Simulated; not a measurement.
# What SrHfO3 (model cell, started as cubic perovskite with Hf in the octahedra) distorts into, part 2 of 3

Which phase does SrHfO3 (model cell, started as cubic perovskite with Hf in the octahedra) fall into along its unstable mode, and how much energy does it gain?

DFT PBEsol, scalar-relativistic, plane waves, PAW; PAW set soft_1.

So far, highest frequency on the path or at a solved wavevector (cm⁻¹): step 2 (response at finite wavevector) 866. Also lowest frequency on the path (cm⁻¹): step 2 -176.

The structure was built from a prototype and need not be the compound's stable phase.

## 4. The mode frozen in, largest atomic shift 0.45 Å

The atoms are moved along the unstable eigenvector, the largest shift by 0.45 Å, with the cell fixed.

The input, input.yaml:

```yaml
crystal:
  lattice:
    - [4.1062890954, 4.1062890954, 0.0]
    - [4.1062890954, 0.0, 4.1062890954]
    - [4.1062890954, 0.0, -4.1062890954]
  atoms:
    - { symbol: Sr, position: [0.0, 0.0, 0.0] }
    - { symbol: Sr, position: [0.0, 0.5, 0.5] }
    - { symbol: Hf, position: [0.5, 0.25, 0.75] }
    - { symbol: Hf, position: [0.5, 0.75, 0.25] }
    - { symbol: O, position: [0.5, 0.0547939989, 0.0547939989] }
    - { symbol: O, position: [0.5, 0.4452060011, 0.4452060011] }
    - { symbol: O, position: [0.0, 0.5, 0.0] }
    - { symbol: O, position: [0.0, 0.0, 0.5] }
    - { symbol: O, position: [0.5, -0.0547939989, 0.5547939989] }
    - { symbol: O, position: [0.5, 0.5547939989, -0.0547939989] }
kpoints:
  mp_grid: { grid: [6, 6, 6] }
hamiltonian:
  xc: pbesol
  pseudopotentials: { kind: paw, paw: { folder: soft_1 }, xc_functional: pbe }
scf:
  occupations: { method: gaussian, width: 0.02 }
output:
  forces: true
  stress: true
  eigenvalues: true
```

On the command line:

```
$ dft run input.yaml --threads 4 --pin off --max-ram 16384MiB --backend cpu --events-out ev --progress --plain --runs-dir out
```

Numbers of over 12 decimals in the logs are rounded to 6 here.

What it wrote:

```text
[...]
Crystal: 10 atoms, lattice volume = 138.477 Å³
Basis set: ecut = 420 eV, 2733 PW (Γ), exchange–correlation on 80×80×80 points (8 copies of the dense FFT grid, shifted against one another)
Bands: 65, of which v1, the nominal top of the filled ones, is band 54 counted from 1 (53 counted from 0)
Symmetry: 16 space group operations
[...]
k-points: 30 of 216
[...]
k-point 0: bands = [... 50 lower, 9.9522, 9.9688, 9.9730, 9.9730, 14.1004, 14.1004, 14.3537, 14.8645, ... 4 higher]
  k-point 1: bands = [... 50 lower, 9.8064, 9.8406, 9.8826, 9.9374, 14.3757, 14.3783, 14.6245, 15.2989, ... 4 higher]
  k-point 2: bands = [... 50 lower, 9.5729, 9.7319, 9.7416, 9.8335, 15.0135, 15.0900, 15.2279, 16.1503, ... 4 higher]
  k-point 29: bands = [... 50 lower, 9.2540, 9.8589, 9.8979, 9.8979, 14.7502, 15.9528, 15.9528, 16.4960, ... 4 higher]
[key lines of the parts left out:]
SCF converged after 11 iterations
Free energy (F): -41565.874492 eV
Fermi energy:    12.072014 eV
P = ⅓ Tr σ = -3.4460 GPa (-34.460 kbar)
```

It took 6.5 s on 4 threads of Arm Neoverse V1, shared host; peak memory 0.63 GiB.

This step gave:

| Item | Value |
| --- | --- |
| pressure | -3.446 GPa |
| gap on the k-mesh | 4.057 eV |
| energy from the undistorted cell | -31.33 meV/atom |

The energy, extrapolated to zero smearing, is -31.33 meV/atom against the undistorted cell.

The run ends at a pressure of -3.45 GPa, with forces up to 0.073 eV/Å.

## 5. Energy along the mode, all amplitudes (two of the runs are shown above)

An imaginary frequency means negative curvature, so the energy should fall and then rise again as anharmonic terms take over.

This step gave:

* depth at the lowest point sampled: 31.33 meV/atom
* largest atomic shift at that point: 0.45 Å

Energy from the parent against largest atomic shift:

```
largest atomic shift (Å)  energy from the parent (meV/atom)
                   0.000                                  0
                   0.040                             -0.579
                   0.080                              -2.28
                   0.140                              -6.69
                   0.220                              -15.0
                   0.320                              -25.8
                   0.450                              -31.3
                   0.600                              -6.55
```

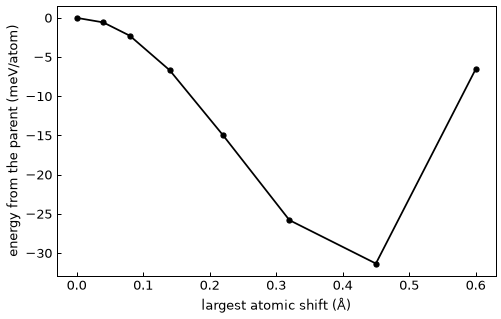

Energy from the parent, plotted against largest atomic shift.

Displacement at unit largest shift by atom:

```
atom  x (Å)  y (Å)  z (Å)  size
 Sr1   0.00   0.00   0.00  0.00
 Sr2   0.00   0.00   0.00  0.00
 Hf3   0.00   0.00   0.00  0.00
 Hf4   0.00   0.00   0.00  0.00
  O5   1.00   0.00   0.00  1.00
  O6  -1.00   0.00   0.00  1.00
  O7   0.00   0.00   0.00  0.00
  O8   0.00   0.00   0.00  0.00
  O9   0.00   0.00  -1.00  1.00
 O10   0.00   0.00   1.00  1.00
```

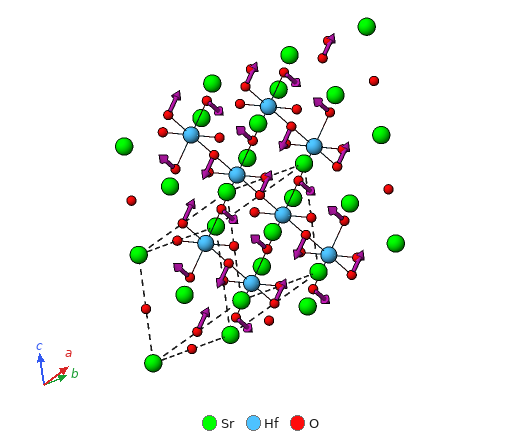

Displacement at unit largest shift as arrows, the longest 1 Å. 1×2×2 cells are drawn. Some periodic images of atoms are drawn too.

The lowest of the steps tried is at 0.45 Å, 31.3 meV/atom below the parent; the bottom of the well need not coincide with a step.

## 6. Relaxation from the frozen mode

Starting from the lowest point found, all atoms and the cell are let go, so that strain and other modes of the same symmetry can join in.

input.yaml, as its differences from that of step 4:

```diff
@@ -22,3 +22,3 @@
 scf:
-  occupations: { method: gaussian, width: 0.02 }
+  occupations: { method: fixed }
 output:
@@ -27 +27,10 @@
   eigenvalues: true
+  write_density: true
+  write_potential: true
+  elf: true
+  volumetric_format: npy
+relax:
+  adjacent_minimum: "off"
+  f_tol: 0.002
+  max_steps: 120
+  cell: { stress_tol: 0.03 }
```

What it wrote:

```text
[...]
Crystal: 10 atoms, lattice volume = 138.477 Å³
Basis set: ecut = 420 eV, 2733 PW (Γ), exchange–correlation on 80×80×80 points (8 copies of the dense FFT grid, shifted against one another)
Bands: 65, of which v1, the nominal top of the filled ones, is band 54 counted from 1 (53 counted from 0)
Symmetry: 16 space group operations
[...]
k-points: 30 of 216
[...]
SCF iter   1: F=—  HF=-41568.307946 eV  |F-HF|=—  |Δ(HF+E_count)|=         —  Δρ=9.24e-2  dr2=9.47e0  ethr=3.10e-3  ⟨swp⟩=5.2  Hψ=6716  notcnv=0  defer=218
[...]
SCF iter  11: F=-41565.874492 eV  HF=-41565.874492 eV  |F-HF|=2.23e-8  |Δ(HF+E_count)|=   1.05e-7  Δρ=4.90e-6  dr2=2.91e-8  ethr=9.26e-11  ⟨swp⟩=20.3  Hψ=19777  notcnv=0
SCF 1 converged in 11 iterations: F = -41565.874492 eV  dr2 = 2.91e-8
[...]
relax step   1: F+E_penalty+E_count = -41565.87449174 eV  Δ(F+E_penalty+E_count) = +0.000e0 eV  max|allowed force component| = 7.310e-2 eV/Å  Δτ_max = 0.0000 Å  P = -3.446 GPa  Ω = 138.477 Å³  (11 SCF iters, dr2 threshold 1.00e-7 eV, accepted)
Crystal: 10 atoms, lattice volume = 133.786 Å³
Basis set: ecut = 420 eV, 2661 PW (Γ), exchange–correlation on 80×80×80 points (8 copies of the dense FFT grid, shifted against one another)
[...]
iter 1 solved again at ethr=1.82e-5 eV; its pass at ethr=3.10e-3 eV (dr2=1.97e-2 eV) is discarded
[...]
SCF iter   7: F=-41565.944134 eV  HF=-41565.944134 eV  |F-HF|=9.09e-10  |Δ(HF+E_count)|=   3.56e-7  Δρ=1.68e-5  dr2=3.12e-7  ethr=5.91e-10  ⟨swp⟩=12.0  Hψ=19257  notcnv=0
SCF 2 converged in 7 iterations: F = -41565.944134 eV  dr2 = 3.12e-7
[...]
relax step   2: F+E_penalty+E_count = -41565.94413381 eV  Δ(F+E_penalty+E_count) = -6.964e-2 eV  max|allowed force component| = 1.053e-3 eV/Å  Δτ_max = 0.0255 Å  P = +1.853 GPa  Ω = 133.786 Å³  energy of the carried Pulay correction = +1.111e-2 eV  (7 SCF iters, dr2 threshold 1.00e-6 eV, accepted)
Crystal: 10 atoms, lattice volume = 135.105 Å³
Basis set: ecut = 420 eV, 2677 PW (Γ), exchange–correlation on 80×80×80 points (8 copies of the dense FFT grid, shifted against one another)
[...]
SCF iter   6: F=-41565.949719 eV  HF=-41565.949719 eV  |F-HF|=4.94e-8  |Δ(HF+E_count)|=   1.29e-6  Δρ=7.20e-6  dr2=5.31e-8  ethr=9.26e-10  ⟨swp⟩=12.4  Hψ=19897  notcnv=0
SCF 3 converged in 6 iterations: F = -41565.949719 eV  dr2 = 5.31e-8
relax step   3: F+E_penalty+E_count = -41565.94971872 eV  Δ(F+E_penalty+E_count) = -5.585e-3 eV  max|allowed force component| = 1.053e-2 eV/Å  Δτ_max = 0.0031 Å  P = +0.089 GPa  Ω = 135.105 Å³  energy of the carried Pulay correction = +7.947e-3 eV  (6 SCF iters, dr2 threshold 1.00e-6 eV, accepted)
[...]
relax step   4: F+E_penalty+E_count = -41565.94982908 eV  Δ(F+E_penalty+E_count) = -1.104e-4 eV  max|allowed force component| = 3.930e-3 eV/Å  Δτ_max = 0.0006 Å  P = -0.008 GPa  Ω = 135.170 Å³  energy of the carried Pulay correction = +7.791e-3 eV  (4 SCF iters, dr2 threshold 4.62e-7 eV, accepted)
[...]
relax step   5: F+E_penalty+E_count = -41565.94983720 eV  Δ(F+E_penalty+E_count) = -8.113e-6 eV  max|allowed force component| = 8.260e-4 eV/Å  Δτ_max = 0.0006 Å  P = -0.003 GPa  Ω = 135.171 Å³  energy of the carried Pulay correction = +7.790e-3 eV  (5 SCF iters, dr2 threshold 4.48e-9 eV, accepted)
[...]
relax step   6: F+E_penalty+E_count = -41565.94334670 eV  Δ(F+E_penalty+E_count) = +6.490e-3 eV  max|allowed force component| = 1.139e-3 eV/Å  Δτ_max = 0.0000 Å  P = -0.095 GPa  Ω = 135.171 Å³  stress off target by 1.33e-1 GPa  SCF on the basis re-selected at this cell (its energy is not comparable with the rows above)  (7 SCF iters)
[...]
relax step   7: F+E_penalty+E_count = -41565.94358234 eV  Δ(F+E_penalty+E_count) = -2.356e-4 eV  max|allowed force component| = 2.382e-4 eV/Å  Δτ_max = 0.0007 Å  P = -0.003 GPa  Ω = 135.089 Å³  energy of the carried Pulay correction = +1.952e-4 eV  (4 SCF iters, dr2 threshold 4.44e-8 eV, accepted)
[...]
SCF iter   1: F=—  HF=-41565.943439 eV  |F-HF|=—  |Δ(HF+E_count)|=         —  Δρ=6.19e-6  dr2=3.59e-8  ethr=9.75e-7  ⟨swp⟩=3.9  Hψ=12317  notcnv=0  defer=269
eigensolver tolerance schedule: the retry pair's looser diagonalisation over-reported the residual by 29336.93 of it (diagonalisation noise at an unbounded share of the residual, at the tolerance the schedule requests for it); recorded, not acted on — ethr = c·dr2/N_el stays at c = 1.0e-1
[...]
SCF iter   2: F=—  HF=-41565.943444 eV  |F-HF|=—  |Δ(HF+E_count)|=   4.31e-6  Δρ=4.13e-6  dr2=1.80e-8  ethr=3.32e-11  ⟨swp⟩=4.0  Hψ=6200  notcnv=0  defer=262
[...]
SCF iter   6: F=-41565.943444 eV  HF=-41565.943444 eV  |F-HF|=2.18e-11  |Δ(HF+E_count)|=    0.00e0  Δρ=1.86e-7  dr2=3.27e-11  ethr=1.00e-12  ⟨swp⟩=18.9  Hψ=14985  notcnv=0
SCF 8 converged in 6 iterations: F = -41565.943444 eV  dr2 = 3.27e-11
relax step   8: F+E_penalty+E_count = -41565.94344380 eV  Δ(F+E_penalty+E_count) = +1.385e-4 eV  max|allowed force component| = 2.324e-4 eV/Å  Δτ_max = 0.0000 Å  P = -0.004 GPa  Ω = 135.089 Å³  stress off target by 5.78e-3 GPa  SCF on the basis re-selected at this cell (its energy is not comparable with the rows above)  (6 SCF iters)
[...]
SCF converged after 6 iterations
Free energy (F): -41565.943444 eV
[...]
Internal energy: -41565.943444 eV  (E = F + TS)
E sigma→0 (E₀):  -41565.943444 eV
Fermi energy:    10.374410 eV
[...]
--- Forces (eV/Å), atoms counted from 1 ---
  atom   1  Sr    -0.00000000     0.00000000     0.00000000
  atom   2  Sr     0.00000000    -0.00000000     0.00000000
  atom   3  Hf    -0.00000000    -0.00000000     0.00000000
  atom   4  Hf    -0.00000000    -0.00000000    -0.00000000
  atom   5  O      0.00023239     0.00000000     0.00000000
  atom   6  O     -0.00023239     0.00000000     0.00000000
  atom   7  O      0.00000000     0.00000000    -0.00000000
  atom   8  O     -0.00000000    -0.00000000     0.00000000
  atom   9  O     -0.00000000     0.00000000    -0.00023239
  atom  10  O      0.00000000    -0.00000000     0.00023239
  max |Σ_I F_I| component: 7.37e-18 eV/Å
--- Stress (GPa, compression-positive) ---
       -0.005775      -0.000000      -0.000000
       -0.000000      -0.000802       0.000000
       -0.000000       0.000000      -0.005775
  P = ⅓ Tr σ = -0.0041 GPa (-0.041 kbar)
--- Band table (eV; the first three rows and the last of 30) ---
  k-point 0: bands = [... 50 lower, 10.2581, 10.3006, 10.3744, 10.3744, 14.4677, 14.4677, 14.8708, 15.3724, ... 7 higher]
  k-point 1: bands = [... 50 lower, 10.1525, 10.1861, 10.2371, 10.2625, 14.7444, 14.7445, 15.1513, 15.8080, ... 7 higher]
  k-point 2: bands = [... 50 lower, 9.8901, 10.0490, 10.1097, 10.2052, 15.3805, 15.4775, 15.7620, 16.5391, ... 7 higher]
  k-point 29: bands = [... 50 lower, 9.5665, 10.1799, 10.3143, 10.3143, 15.2441, 16.3318, 16.3318, 16.8612, ... 7 higher]
--- Relaxed structure (6 steps of the walk, 6 accepted, 2 SCFs on fresh bases) ---
  F+E_penalty+E_count = -41565.94344380 eV   max|allowed force component| = 2.324e-4 eV/Å   (the final SCF, on the basis selected at the relaxed cell)
  cell:  # Å, volume = 135.0887 Å³
    - [4.041066, 4.136156, 0]
    - [4.041066, 0, 4.041066]
    - [4.041066, 0, -4.041066]
  atoms:
    - { symbol: Sr, position: [0, 0, 0] }
    - { symbol: Sr, position: [0, 0.5, 0.5] }
    - { symbol: Hf, position: [0.500000, 0.250000, 0.750000] }
    - { symbol: Hf, position: [0.500000, 0.750000, 0.250000] }
    - { symbol: O, position: [0.500000, 0.057463, 0.057463] }
    - { symbol: O, position: [0.500000, 0.442537, 0.442537] }
    - { symbol: O, position: [0, 0.5, 0.0] }
    - { symbol: O, position: [0, 0.0, 0.5] }
    - { symbol: O, position: [0.500000, -0.057463, 0.557463] }
    - { symbol: O, position: [0.500000, 0.557463, -0.057463] }
```

Wall time 52 s (4 threads); peak memory 0.65 GiB; 3.4 min of CPU time.

Relaxation path:

```
step  energy less that of the first step (eV)  largest force component (eV/Å)  pressure (GPa)  volume (Å³)
   1                                   0.0000                          0.0731           -3.45       138.48
   2                                  -0.0696                          0.0011            1.85       133.79
   3                                  -0.0752                          0.0105            0.09       135.10
   4                                  -0.0753                          0.0039           -0.01       135.17
   5                                  -0.0753                          0.0008            0.00       135.17
  6*                                  -0.0689                          0.0011           -0.09       135.17
   7                                  -0.0691                          0.0002            0.00       135.09
  8*                                  -0.0690                          0.0002            0.00       135.09
```

Relaxation steps marked * repeat the geometry before them on a plane-wave basis chosen anew for their cell, so energy and pressure can jump there.

The run keeps the 16 symmetry operations that it works with, so distortions that break them were not tested.

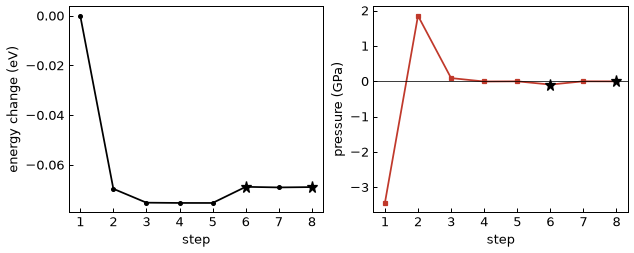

Energy and pressure along the relaxation. Stars mark steps on a basis chosen anew.

```
conventional cell, symmetrised  before  after  change
                         a (Å)   5.807  5.715  -1.6 %
                         b (Å)   5.807  5.715  -1.6 %
                         c (Å)   8.213  8.272  +0.7 %
              volume (Å³/atom)   13.85  13.51  -2.4 %
```

The atoms that moved most (Å, as changes of fractional coordinates times the final cell):

```
atom      dx     dy      dz  length
 O10   0.000  0.000   0.022   0.022
  O9   0.000  0.000  -0.022   0.022
  O5   0.022  0.000   0.000   0.022
  O6  -0.022  0.000   0.000   0.022
```

This step gave:

```yaml
pressure: -0.004118 GPa
gap_on_the_k_mesh: 4.093 eV
volume_per_atom: 13.51 Å³
```

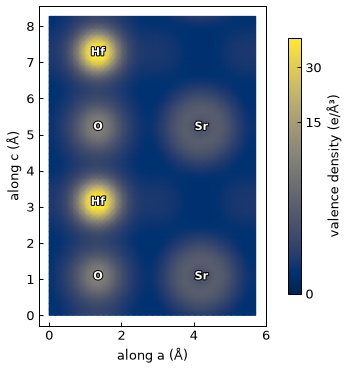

Valence density in the ac plane of the conventional cell at fractional y = 0.000, with atoms of Sr and Hf and O within 0.2 Å of it. It is the smooth field of the valence electrons, not physical close to the nuclei. The map starts off the cell's origin, so that atoms lie inside it. The colour scale is stretched toward low values.

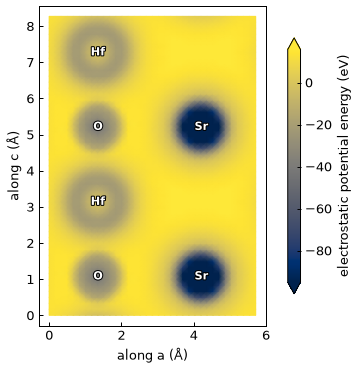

Electrostatic potential energy in the ac plane of the conventional cell at fractional y = 0.000, with atoms of Sr and Hf and O within 0.2 Å of it. With pseudopotentials it is smooth inside the atoms' cores, unlike the true potential. The map starts off the cell's origin, so that atoms lie inside it.

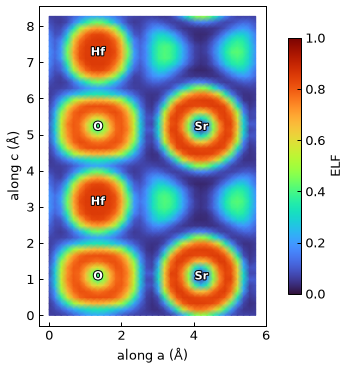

ELF in the ac plane of the conventional cell at fractional y = 0.000, with atoms of Sr and Hf and O within 0.2 Å of it. It is the smooth field of the valence electrons, not physical close to the nuclei. The map starts off the cell's origin, so that atoms lie inside it.

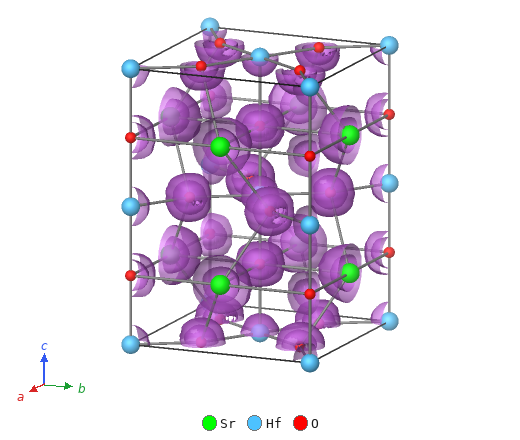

Surface of ELF = 0.79.

The distorted start has space group I4/mcm; the relaxation ends in I4/mcm.

## 7. The new phase in its own primitive cell

The relaxed structure is symmetrised, reduced to its primitive cell and relaxed tightly, as its phonons need.

The input, input.yaml:

```yaml
crystal:
  lattice:
    - [-2.8574654413, 2.8574654413, 4.136156204]
    - [2.8574654413, -2.8574654413, 4.136156204]
    - [2.8574654413, 2.8574654413, -4.136156204]
  atoms:
    - { symbol: Sr, position: [0.75, 0.25, 0.5] }
    - { symbol: Sr, position: [0.25, 0.75, 0.5] }
    - { symbol: Hf, position: [0.0, 0.0, 0.0] }
    - { symbol: Hf, position: [0.5, 0.5, 0.0] }
    - { symbol: O, position: [0.6925374224, 0.1925374224, 0.8850748447] }
    - { symbol: O, position: [0.3074625776, 0.8074625776, 0.1149251553] }
    - { symbol: O, position: [0.75, 0.75, 0.0] }
    - { symbol: O, position: [0.25, 0.25, 0.0] }
    - { symbol: O, position: [0.1925374224, 0.3074625776, 0.5] }
    - { symbol: O, position: [0.8074625776, 0.6925374224, 0.5] }
kpoints:
  mp_grid: { grid: [6, 6, 6] }
hamiltonian:
  xc: pbesol
  pseudopotentials: { kind: paw, paw: { folder: soft_1 }, xc_functional: pbe }
scf:
  occupations: { method: fixed }
output:
  forces: true
  stress: true
  eigenvalues: true
relax:
  adjacent_minimum: "off"
  f_tol: 0.001
  max_steps: 60
  cell: { stress_tol: 0.01 }
```

What it wrote:

```text
[...]
Crystal: 10 atoms, lattice volume = 135.089 Å³
Basis set: ecut = 420 eV, 2677 PW (Γ), exchange–correlation on 80×80×80 points (8 copies of the dense FFT grid, shifted against one another)
Bands: 65, of which v1, the nominal top of the filled ones, is band 54 counted from 1 (53 counted from 0)
Symmetry: 16 space group operations
[...]
k-points: 30 of 216
[...]
- { symbol: Hf, position: [0.0, 0.0, 0.0] }
    - { symbol: Hf, position: [0.5, 0.5, 0.0] }
    - { symbol: O, position: [0.692537422375, 0.192537422375, 0.885075] }
    - { symbol: O, position: [0.307462577625, 0.807462577625, 0.114925] }
    - { symbol: O, position: [0.750000, 0.750000, 0.0] }
    - { symbol: O, position: [0.25, 0.25, 0.0] }
    - { symbol: O, position: [0.192537422375, 0.307462577625, 0.5] }
    - { symbol: O, position: [0.807463, 0.692537, 0.5] }
[key lines of the parts left out:]
SCF converged after 8 iterations
Free energy (F): -41565.943444 eV
Fermi energy:    10.374408 eV
P = ⅓ Tr σ = -0.0041 GPa (-0.041 kbar)
```

It took 13 s on 4 threads; peak memory 0.64 GiB.

Little changed from the start: no atom moved by 0.005 Å and no cell edge by 0.1 %.

This step gave:

| Property | Result |
| --- | --- |
| pressure | -0.004130 GPa |
| direct gap on mesh | 4.093 eV |

The largest force component left is 0.16 meV/Å and the pressure is -0.004 GPa, within the tolerances set. The cell now holds 13.51 Å³/atom.

(Continued in part 3 of 3.)

[Logs are printed without paths, hosts, clocks, repeated set-up lines and the standing remarks that a program may print on its own settings, such as how far it seeks lower states.]

[Hosts, paths, dates, database ids (printed as entryN), source tags and the programs' standing remarks are cut or masked in the printed files.]
